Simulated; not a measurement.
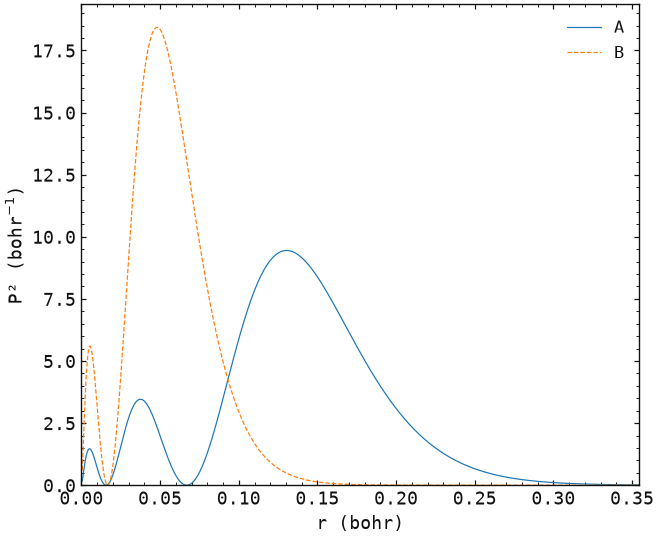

System: the U⁸⁰⁺ ion, configuration [Ne] 3s2. The calculation used the in-house radial solver at this level: Dirac Kohn-Sham, BLYP, spin-unpolarised, spherical densities, finite nucleus.

```
Z 92
configuration [Ne] 3s2 3p0 4s0 3d0
relativity Dirac
functional b88,lyp
spin unpolarised
j_filling average
nucleus finite rms 5.8571 fm
c 137.035999084
```

The plot shows the radial probability densities P² (large components) of 2s and 3s.

Question: Which curve belongs to which orbital?

Answer: A is 3s; B is 2s. 2s: outer maximum at 0.0483 bohr, ⟨r⟩ = 0.0558 bohr, 1 node, eigenvalue −29.22 keV; 3s: outer maximum at 0.130 bohr, ⟨r⟩ = 0.136 bohr, 2 nodes, eigenvalue −11.95 keV.

Run time: the run behind this needed 0.07 s of wall time on one thread (processor not recorded).
